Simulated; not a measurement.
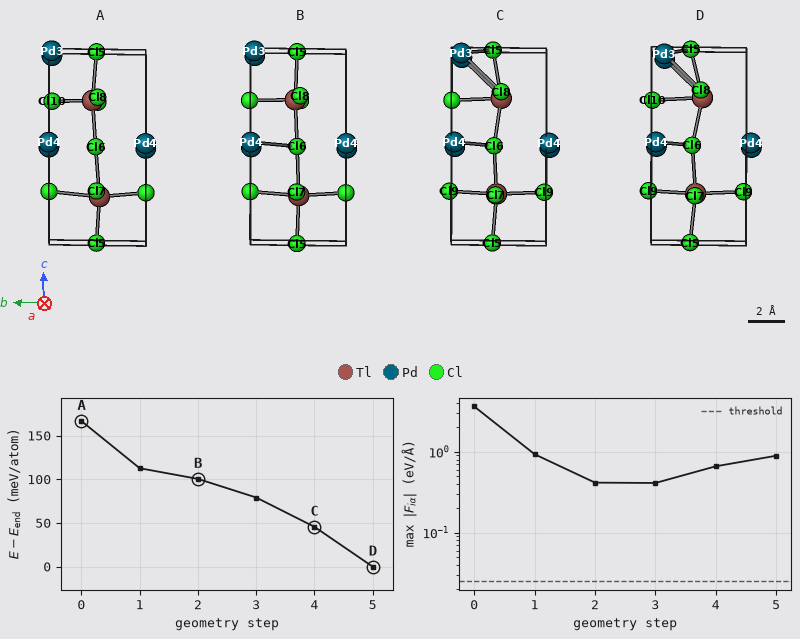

Frames of a relaxation of solid TlPdCl3 (a generated structure, set up in P1) (coarse preliminary run), marked on the history of the run. Style: ball-and-stick. Shown: the cell of the calculation, from a free direction.

Level of theory: DFT PBE, scalar-relativistic, plane waves, PAW. Set-up: plane-wave cutoff 420 eV; k-point mesh 4 × 4 × 2; occupations gaussian; smearing width 0.2 eV; collinear spin; cell and atoms relaxed; force threshold 0.025 eV/Å; at most 60 steps.

> Describe the path.

The run was cut off at its time limit before the relaxation converged, so the last structure is only a point on the way. Over 5 geometry steps the energy falls by 167 meV per atom. The largest force component goes from 3.6 to 0.89 eV/Å. Pressure: 0.87 GPa at the start and 0.70 GPa at the end. The largest move relative to the cell is that of a Pd atom, 0.65 Å roughly along [−1 −3 −1]. By element the largest moves are Pd 0.65 Å, Cl 0.50 Å, Tl 0.47 Å. Cell: a 5.453 → 5.328 Å (−2.3 %), b 5.415 → 5.308 Å (−2.0 %), c 10.692 → 10.812 Å (+1.1 %), α 89.1° → 89.5°, β 90.2° → 89.9°, γ 87.6° → 87.8°. Volume −3.1 %. Near-neighbour distances that change, for instance: Cl–Pd 3.505 → 2.484 Å, Cl–Pd 3.662 → 2.869 Å, Cl–Pd 3.662 → 2.933 Å, Cl–Tl 3.157 → 2.524 Å. New bonds form: Cl–Pd (3.50 → 2.48 Å), Cl–Pd (3.66 → 2.87 Å). Bond angles that change, for instance: Cl–Tl–Cl 171.2° → 150.0°, Tl–Cl–Tl 170.1° → 151.1°, Cl–Tl–Cl 91.1° → 107.6°. The space group stays P1 (No. 1). From step 0 to 2: a Cl atom moves most (0.23 Å), volume −2.1 %, energy −66.2 meV per atom. From step 2 to 4: a Pd atom moves most (0.38 Å), volume −1.4 %, energy −54.9 meV per atom. From step 4 to 5: Pd atoms move most (0.19 Å), volume +0.3 %, energy −45.6 meV per atom.

Timing: the PBE cell relaxation behind this (10 atoms in its input) was stopped at its time limit after 5.1 min of wall time on one thread of Intel Xeon 6975P-C (Granite Rapids), with a peak memory of 1.1 GiB. Command: `dft run input.yaml --threads 1 --pin off --max-ram 2048MiB --backend cpu --events-out ev --progress --plain --runs-dir out`. The host was shared, so the time is rough. The program was a development build.
